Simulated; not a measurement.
# SiH2BrOF3: nudged elastic band

- system: SiH2BrOF3
- method: RKS B3LYP-D4/def2-SVP

It belongs to a series of runs on one base structure; here: band between the two ends. Figures and captions count atoms from 1; the log counts them from 0 in places.

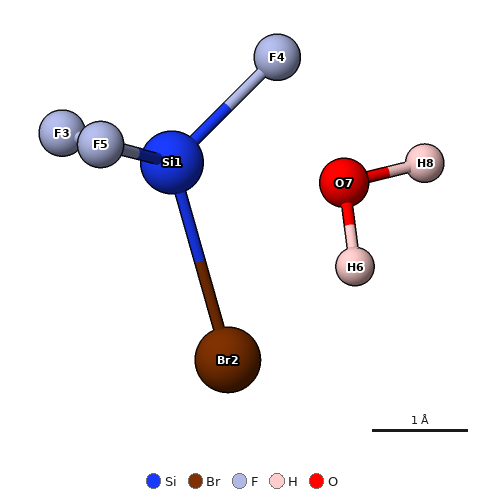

The structure as given in the input (ball-and-stick view, seen at a tilt; atoms are numbered from 1 in the order of the input).

Key numbers

```csv
quantity,value
outcome,converged
"highest image above the start",0.760 eV
"highest image above the end",0.987 eV
hardware,"2 threads of INTEL XEON PLATINUM @ 2.30GHz (Emerald Rapids), 24 GiB of memory available, shared host"
wall time,4.1 min (CPU time 7.8 min)
peak memory,0.32 GiB
```

Remarks

Whether the highest image is a saddle point, and of what order, was not checked.

The input
```yaml
crystal:
  periodic: [false, false, false]
  atoms:
    - { symbol: Si, position_ang: [-0.38791, -0.573459, -0.707506] }
    - { symbol: Br, position_ang: [1.637386, -1.337873, -0.272223] }
    - { symbol: F, position_ang: [-0.864496, -1.470574, -1.957267] }
    - { symbol: F, position_ang: [-0.429229, 0.914013, -1.313954] }
    - { symbol: F, position_ang: [-1.482561, -0.899492, 0.412151] }
    - { symbol: H, position_ang: [0.721179, 0.629599, 1.865015] }
    - { symbol: O, position_ang: [0.156866, 0.992516, 1.166558] }
    - { symbol: H, position_ang: [0.648765, 1.74517, 0.807128] }
basis:
  gaussian: { orbitals: def2-SVP }
hamiltonian:
  xc: b3lyp
  dispersion: d4
neb:
  order_check: false
  images: 7
  f_tol: 0.05
  max_iterations: 60
  final_atoms:
    - { symbol: Si, position_ang: [-0.99132191, 0.05809214, -0.55908672] }
    - { symbol: Br, position_ang: [3.10301592, -1.10530964, 0.95710855] }
    - { symbol: F, position_ang: [-0.49357883, -1.32167548, -1.17407971] }
    - { symbol: F, position_ang: [-1.10827486, 1.15099852, -1.71817451] }
    - { symbol: F, position_ang: [-2.44966492, -0.13372929, 0.06328536] }
    - { symbol: H, position_ang: [1.81947748, -0.47728373, 0.81225763] }
    - { symbol: O, position_ang: [0.10022267, 0.49443693, 0.57477658] }
    - { symbol: H, position_ang: [0.02012447, 1.33437054, 1.04381482] }
  initial_path:
    images:
      - { positions_ang: [[-0.38791, -0.573459, -0.707506], [1.637386, -1.337873, -0.272223], [-0.864496, -1.470574, -1.957267], [-0.429229, 0.914013, -1.313954], [-1.482561, -0.899492, 0.412151], [0.721179, 0.629599, 1.865015], [0.156866, 0.992516, 1.166558], [0.648765, 1.74517, 0.807128]] }
      - { positions_ang: [[-0.41881511, -0.51118086, -0.66877077], [1.75597127, -1.23227266, -0.28500039], [-0.84129945, -1.55043554, -1.73753856], [-0.37163981, 0.88248215, -1.39226841], [-1.60791601, -0.66379591, 0.28594707], [0.87958756, 0.5400839, 1.66965907], [0.14649336, 0.86981561, 1.18294739], [0.45761818, 1.6652033, 0.94492659]] }
      - { positions_ang: [[-0.44972021, -0.44890272, -0.63003554], [1.87455655, -1.12667232, -0.29777777], [-0.8181029, -1.63029709, -1.51781011], [-0.31405062, 0.85095131, -1.47058282], [-1.73327101, -0.42809981, 0.15974314], [1.03799612, 0.45056881, 1.47430314], [0.13612072, 0.74711523, 1.19933677], [0.26647135, 1.5852366, 1.08272518]] }
      - { positions_ang: [[-0.48062532, -0.38662458, -0.5913003], [1.99314182, -1.02107198, -0.31055516], [-0.79490635, -1.71015863, -1.29808167], [-0.25646142, 0.81942046, -1.54889722], [-1.85862602, -0.19240372, 0.03353921], [1.19640468, 0.36105371, 1.27894721], [0.12574808, 0.62441484, 1.21572616], [0.07532453, 1.50526989, 1.22052377]] }
      - { positions_ang: [[-0.51153043, -0.32434644, -0.55256507], [2.11172709, -0.91547164, -0.32333254], [-0.77170979, -1.79002017, -1.07835323], [-0.19887223, 0.78788961, -1.62721163], [-1.98398103, 0.04329237, -0.09266472], [1.35481324, 0.27153862, 1.08359128], [0.11537544, 0.50171446, 1.23211555], [-0.1158223, 1.42530319, 1.35832236]] }
      - { positions_ang: [[-0.6314783, -0.2287368, -0.55419548], [2.3595493, -0.96293114, -0.00322227], [-0.70217705, -1.672934, -1.10228485], [-0.42622289, 0.87866684, -1.64995235], [-2.100402, -0.00096304, -0.0536772], [1.4709793, 0.08433303, 1.01575787], [0.11158725, 0.49989508, 1.06778081], [-0.0818356, 1.40257003, 1.27969548]] }
      - { positions_ang: [[-0.75142617, -0.13312715, -0.5558259], [2.60737151, -1.01039064, 0.316888], [-0.63264431, -1.55584783, -1.12621647], [-0.65357355, 0.96944407, -1.67269307], [-2.21682298, -0.04521846, -0.01468968], [1.58714536, -0.10287255, 0.94792445], [0.10779905, 0.49807569, 0.90344607], [-0.04784891, 1.37983687, 1.20106859]] }
      - { positions_ang: [[-0.87137404, -0.0375175, -0.55745631], [2.85519371, -1.05785014, 0.63699828], [-0.56311157, -1.43876165, -1.15014809], [-0.88092421, 1.0602213, -1.69543379], [-2.33324395, -0.08947387, 0.02429784], [1.70331142, -0.29007814, 0.88009104], [0.10401086, 0.49625631, 0.73911133], [-0.01386222, 1.35710371, 1.1224417]] }
      - { positions_ang: [[-0.99132191, 0.05809214, -0.55908672], [3.10301592, -1.10530964, 0.95710855], [-0.49357883, -1.32167548, -1.17407971], [-1.10827486, 1.15099852, -1.71817451], [-2.44966492, -0.13372929, 0.06328536], [1.81947748, -0.47728373, 0.81225763], [0.10022267, 0.49443693, 0.57477658], [0.02012447, 1.33437054, 1.04381482]] }
```

Run as:
```bash
dft run input.yaml --threads 2 --pin off --max-ram 3072MiB --backend cpu --events-out ev --progress --plain --runs-dir out
```

Output
```
Engine: dft, x86_64-unknown-linux-gnu
Functional definition: B3LYP
  parameter a0 = 0.2
  parameter ax = 0.72
  parameter ac = 0.81
  exchange = (1 - a0 - ax)*slater_x + ax*b88_x + a0*exact_x
  correlation = (1 - ac)*vwn_rpa_c + ac*lyp_c
1163 factors; integrals over basis functions are off by at most 4.3e-4 eV
mean field evaluation 1: about -88135.3343 eV, gradient 6.7e1 eV
mean field evaluation 2: about -88125.6224 eV, gradient 1.0e2 eV
mean field evaluation 4: about -88142.4515 eV, gradient 1.9e0 eV
mean field evaluation 8: about -88142.4674 eV, gradient 1.9e-1 eV
mean field evaluation 16: about -88142.4675 eV, gradient 1.7e-5 eV
mean field -88142.46750042 eV, -3239.1759355301 hartree, gradient 1.7e-5 eV, S^2 0.000000; 0 other end points of the search recorded, 0 dependent functions left out
the calculation of the forces begins
reference -88142.46772425 eV, -3239.1759437556 hartree; 43, 43 occupied and 73, 73 virtual orbitals, 1163 factors
1167 factors; integrals over basis functions are off by at most 6.5e-4 eV
mean field evaluation 32: about -88142.7755 eV, gradient 1.6e-5 eV
mean field -88142.77551215 eV, -3239.1872547526 hartree, gradient 1.6e-5 eV, S^2 0.000000; 0 other end points of the search recorded, 0 dependent functions left out
[... from here on the field's lines of each further geometry are left out, up to the last ...]
NEB iter   1: max|band force component| = 8.590e0 eV/Å  barrier→ = 1.5894 eV  barrier← = 1.8159 eV  Δτ_max = 0.2000 Å  (234 SCF iters)
NEB iter   2: max|band force component| = 2.586e0 eV/Å  barrier→ = 1.0892 eV  barrier← = 1.3158 eV  Δτ_max = 0.2000 Å  (194 SCF iters)
NEB iter   3: max|band force component| = 1.414e0 eV/Å  barrier→ = 0.9053 eV  barrier← = 1.1318 eV  Δτ_max = 0.1889 Å  (194 SCF iters)
NEB iter   4: max|band force component| = 1.279e0 eV/Å  barrier→ = 0.8231 eV  barrier← = 1.0497 eV  Δτ_max = 0.2000 Å  (188 SCF iters)
NEB iter   5: max|band force component| = 1.007e0 eV/Å  barrier→ = 0.8416 eV  barrier← = 1.0681 eV  Δτ_max = 0.1140 Å  (178 SCF iters)
NEB iter   6: max|band force component| = 1.032e0 eV/Å  barrier→ = 0.7473 eV  barrier← = 0.9739 eV  Δτ_max = 0.0583 Å  (180 SCF iters)
NEB iter   7: max|band force component| = 6.907e-1 eV/Å  barrier→ = 0.7139 eV  barrier← = 0.9405 eV  Δτ_max = 0.0579 Å  (174 SCF iters)
NEB iter   8: max|band force component| = 4.405e-1 eV/Å  barrier→ = 0.6447 eV  barrier← = 0.8713 eV  CI = image 4  Δτ_max = 0.1173 Å  (178 SCF iters)
NEB iter   9: max|band force component| = 3.349e-1 eV/Å  barrier→ = 0.6892 eV  barrier← = 0.9157 eV  CI = image 4  Δτ_max = 0.1168 Å  (180 SCF iters)
NEB iter  10: max|band force component| = 5.009e-1 eV/Å  barrier→ = 0.7136 eV  barrier← = 0.9402 eV  CI = image 4  Δτ_max = 0.0583 Å  (179 SCF iters)
NEB iter  11: max|band force component| = 2.793e-1 eV/Å  barrier→ = 0.7419 eV  barrier← = 0.9684 eV  CI = image 4  Δτ_max = 0.0579 Å  (172 SCF iters)
NEB iter  12: max|band force component| = 2.745e-1 eV/Å  barrier→ = 0.7611 eV  barrier← = 0.9876 eV  CI = image 4  Δτ_max = 0.1182 Å  (173 SCF iters)
NEB iter  13: max|band force component| = 3.500e-1 eV/Å  barrier→ = 0.8261 eV  barrier← = 1.0526 eV  CI = image 4  Δτ_max = 0.0576 Å  (182 SCF iters)
NEB iter  14: max|band force component| = 2.289e-1 eV/Å  barrier→ = 0.7921 eV  barrier← = 1.0187 eV  CI = image 4  Δτ_max = 0.0575 Å  (168 SCF iters)
NEB iter  15: max|band force component| = 1.483e-1 eV/Å  barrier→ = 0.7755 eV  barrier← = 1.0021 eV  CI = image 4  Δτ_max = 0.0479 Å  (173 SCF iters)
NEB iter  16: max|band force component| = 1.397e-1 eV/Å  barrier→ = 0.7685 eV  barrier← = 0.9950 eV  CI = image 4  Δτ_max = 0.0241 Å  (170 SCF iters)
NEB iter  17: max|band force component| = 1.184e-1 eV/Å  barrier→ = 0.7669 eV  barrier← = 0.9935 eV  CI = image 4  Δτ_max = 0.0241 Å  (166 SCF iters)
NEB iter  18: max|band force component| = 7.971e-2 eV/Å  barrier→ = 0.7661 eV  barrier← = 0.9927 eV  CI = image 4  Δτ_max = 0.0241 Å  (161 SCF iters)
NEB iter  19: max|band force component| = 6.642e-2 eV/Å  barrier→ = 0.7632 eV  barrier← = 0.9897 eV  CI = image 4  Δτ_max = 0.0243 Å  (161 SCF iters)
NEB iter  20: max|band force component| = 7.510e-2 eV/Å  barrier→ = 0.7620 eV  barrier← = 0.9886 eV  CI = image 4  Δτ_max = 0.0120 Å  (166 SCF iters)
NEB iter  21: max|band force component| = 4.466e-2 eV/Å  barrier→ = 0.7617 eV  barrier← = 0.9883 eV  CI = image 4  Δτ_max = 0.0120 Å  (155 SCF iters)
NEB iter  22: max|band force component| = 3.931e-2 eV/Å  barrier→ = 0.7612 eV  barrier← = 0.9878 eV  CI = image 4  Δτ_max = 0.0241 Å  (25 SCF iters)
the calculation of the forces begins
reference -88142.76400135 eV, -3239.1868317383 hartree; 43, 43 occupied and 73, 73 virtual orbitals, 1167 factors
1163 factors; integrals over basis functions are off by at most 1.0e-3 eV
mean field -88141.72363457 eV, -3239.1485989644 hartree, gradient 5.8e-5 eV, S^2 0.000000; 1 other end points of the search recorded, 0 dependent functions left out
the calculation of the forces begins
reference -88141.72385576 eV, -3239.1486070930 hartree; 43, 43 occupied and 73, 73 virtual orbitals, 1163 factors
NEB iter  23: max|band force component| = 4.382e-2 eV/Å  barrier→ = 0.7604 eV  barrier← = 0.9869 eV  CI = image 4  Δτ_max = 0.0000 Å  (211 SCF iters)
```

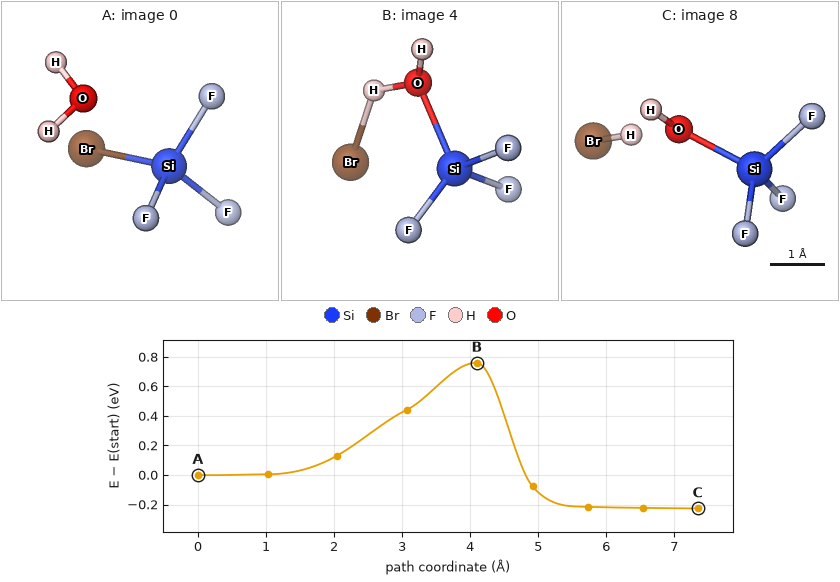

Images of the last band (counted from 0; ball-and-stick, seen at a tilt) above the energy along the path; the line is a cubic interpolation that uses the forces. The highest image is number 4, 0.760 eV above the start and 0.987 eV above the end (the climbing image); the end lies 0.227 eV below the start. The path is 7.34 Å long. The band converged in 23 iterations.

```
Total energy: -88142.04914122 eV, -3239.1605611129 hartree
Atom 0 at    -0.479193    -0.180481    -0.506741 Å, force     0.016945     0.015411     0.022447 eV/Å
Atom 1 at     2.189828    -0.710054    -0.350326 Å, force    -0.006774     0.001563     0.000196 eV/Å
Atom 2 at    -0.715411    -1.749859    -0.655727 Å, force     0.004275    -0.005399    -0.003112 eV/Å
Atom 3 at    -0.134694     0.669775    -1.813206 Å, force    -0.000559    -0.008351    -0.009927 eV/Å
Atom 4 at    -1.971207     0.354221    -0.171354 Å, force    -0.008960     0.006130    -0.000514 eV/Å
Atom 5 at     1.259368     0.165215     0.898047 Å, force     0.017997    -0.012124    -0.008759 eV/Å
Atom 6 at     0.152164     0.389286     1.029249 Å, force    -0.014210     0.013395    -0.004259 eV/Å
Atom 7 at    -0.300855     1.061796     1.569960 Å, force    -0.008715    -0.010626     0.003929 eV/Å
Dipole moment:    -0.216046     0.511149     0.707520 e Å
this run last wrote the band of iteration 23 to [file]; this run last wrote the band within `neb.f_tol` of iteration 22 to [file]
```

The last band as extended XYZ (Å, eV, eV/Å)
```
8
Properties=species:S:1:pos:R:3:forces:R:3 image=0 energy=-88142.80929
Si   -0.3879   -0.5735   -0.7075    0.0008   0.0133  -0.0079
Br    1.6374   -1.3379   -0.2722    0.0001  -0.0004  -0.0029
F    -0.8645   -1.4706   -1.9573    0.0010  -0.0020   0.0015
F    -0.4292    0.9140   -1.3140    0.0026  -0.0108   0.0056
F    -1.4826   -0.8995    0.4122   -0.0033  -0.0025   0.0032
H     0.7212    0.6296    1.8650   -0.0222   0.0128  -0.0269
O     0.1569    0.9925    1.1666    0.0273   0.0027   0.0200
H     0.6488    1.7452    0.8071   -0.0063  -0.0130   0.0073
8
Properties=species:S:1:pos:R:3:forces:R:3 image=1 energy=-88142.80467
Si   -0.3745   -0.6102   -0.7046   -0.0005  -0.0001   0.0001
Br    1.5280   -1.5728   -0.1570   -0.0001  -0.0003   0.0009
F    -0.8561   -1.4275   -2.0048   -0.0007   0.0006  -0.0014
F    -0.2399    0.8956   -1.2544   -0.0001  -0.0002  -0.0003
F    -1.5800   -0.7934    0.3279    0.0012  -0.0009   0.0004
H     1.2112    0.8725    1.4708    0.0002   0.0000   0.0004
O     0.2562    0.8689    1.3120   -0.0001   0.0003   0.0004
H     0.0551    1.7668    1.0101    0.0001   0.0007  -0.0005
8
Properties=species:S:1:pos:R:3:forces:R:3 image=2 energy=-88142.67809
Si   -0.3183   -0.4809   -0.6096   -0.0050  -0.0391  -0.0123
Br    1.6578   -1.4657   -0.2118   -0.0730  -0.1053   0.0611
F    -0.8757   -1.5825   -1.6523   -0.0052   0.0554  -0.1523
F    -0.1090    0.8470   -1.4975   -0.0019   0.0222   0.0630
F    -1.6649   -0.3298    0.2788    0.0332  -0.1382   0.0753
H     1.2462    0.9257    1.1850    0.0117   0.1109  -0.0135
O     0.3139    0.6778    1.1065    0.0254   0.0397   0.0125
H    -0.2500    1.4082    1.4009    0.0148   0.0544  -0.0339
8
Properties=species:S:1:pos:R:3:forces:R:3 image=3 energy=-88142.36758
Si   -0.3167   -0.3527   -0.5680    0.0375  -0.0414  -0.0166
Br    1.8942   -1.0908   -0.4293   -0.0771  -0.0849  -0.0174
F    -0.8298   -1.7786   -1.1294   -0.0212  -0.0032  -0.1061
F    -0.1297    0.7648   -1.7116   -0.0077   0.0142   0.0153
F    -1.7721    0.0882    0.0483    0.0549  -0.0699   0.0536
H     1.2071    0.5944    1.2187   -0.0145   0.1133   0.0794
O     0.2451    0.5516    1.0637    0.0298   0.0381   0.0026
H    -0.2982    1.2228    1.5076   -0.0018   0.0338  -0.0108
8
Properties=species:S:1:pos:R:3:forces:R:3 image=4 energy=-88142.04892
Si   -0.4792   -0.1805   -0.5067    0.0169   0.0154   0.0224
Br    2.1898   -0.7101   -0.3503   -0.0068   0.0016   0.0002
F    -0.7154   -1.7499   -0.6557    0.0043  -0.0054  -0.0031
F    -0.1347    0.6698   -1.8132   -0.0006  -0.0084  -0.0099
F    -1.9712    0.3542   -0.1714   -0.0090   0.0061  -0.0005
H     1.2594    0.1652    0.8980    0.0180  -0.0121  -0.0088
O     0.1522    0.3893    1.0292   -0.0142   0.0134  -0.0043
H    -0.3009    1.0618    1.5700   -0.0087  -0.0106   0.0039
8
Properties=species:S:1:pos:R:3:forces:R:3 image=5 energy=-88142.88710
Si   -0.7377   -0.0758   -0.4177   -0.1767   0.1011   0.0807
Br    2.5673   -0.7149   -0.2100    0.2834  -0.0054   0.0970
F    -0.6739   -1.6529   -0.6148    0.0224   0.0710   0.0482
F    -0.1405    0.6572   -1.7016   -0.0235  -0.0297   0.0771
F    -2.2677    0.3644   -0.2839   -0.2329   0.0305  -0.0850
H     1.6781   -0.0428    0.7228    0.3509  -0.1715  -0.1500
O    -0.0090    0.3830    0.9885   -0.1385   0.0104  -0.0517
H    -0.4166    1.0818    1.5167   -0.0851  -0.0065  -0.0163
8
Properties=species:S:1:pos:R:3:forces:R:3 image=6 energy=-88143.02541
Si   -0.9164   -0.0268   -0.4484   -0.0115   0.0032  -0.0079
Br    3.0284   -0.7447    0.1254    0.0102  -0.0011   0.0057
F    -0.7275   -1.5850   -0.7035   -0.0015  -0.0001  -0.0017
F    -0.3889    0.7803   -1.7202   -0.0041   0.0021   0.0005
F    -2.4705    0.3101   -0.2823   -0.0026  -0.0042   0.0010
H     1.8278   -0.2877    0.7654    0.0033  -0.0042   0.0006
O    -0.0904    0.3568    0.9100    0.0029   0.0028   0.0043
H    -0.2627    1.1970    1.3536    0.0031   0.0016  -0.0027
8
Properties=species:S:1:pos:R:3:forces:R:3 image=7 energy=-88143.03224
Si   -0.9708    0.0206   -0.5061   -0.0005   0.0013   0.0002
Br    3.1291   -0.9056    0.5518    0.0009  -0.0012   0.0031
F    -0.6032   -1.4673   -0.9301    0.0003   0.0005  -0.0021
F    -0.7307    1.0042   -1.7412   -0.0026   0.0010  -0.0008
F    -2.5213    0.1004   -0.1300   -0.0005  -0.0019   0.0019
H     1.7985   -0.4323    0.8108    0.0002  -0.0007   0.0001
O    -0.0220    0.4033    0.7684    0.0016   0.0002  -0.0007
H    -0.0794    1.2766    1.1762    0.0005   0.0009  -0.0016
8
Properties=species:S:1:pos:R:3:forces:R:3 image=8 energy=-88143.03584
Si   -0.9913    0.0581   -0.5591    0.0022  -0.0037  -0.0025
Br    3.1030   -1.1053    0.9571   -0.0032   0.0013   0.0003
F    -0.4936   -1.3217   -1.1741    0.0000   0.0004  -0.0004
F    -1.1083    1.1510   -1.7182   -0.0014   0.0007   0.0007
F    -2.4497   -0.1337    0.0633    0.0003   0.0012   0.0016
H     1.8195   -0.4773    0.8123    0.0006  -0.0007   0.0003
O     0.1002    0.4944    0.5748    0.0015   0.0023  -0.0004
H     0.0201    1.3344    1.0438   -0.0001  -0.0016   0.0004
```
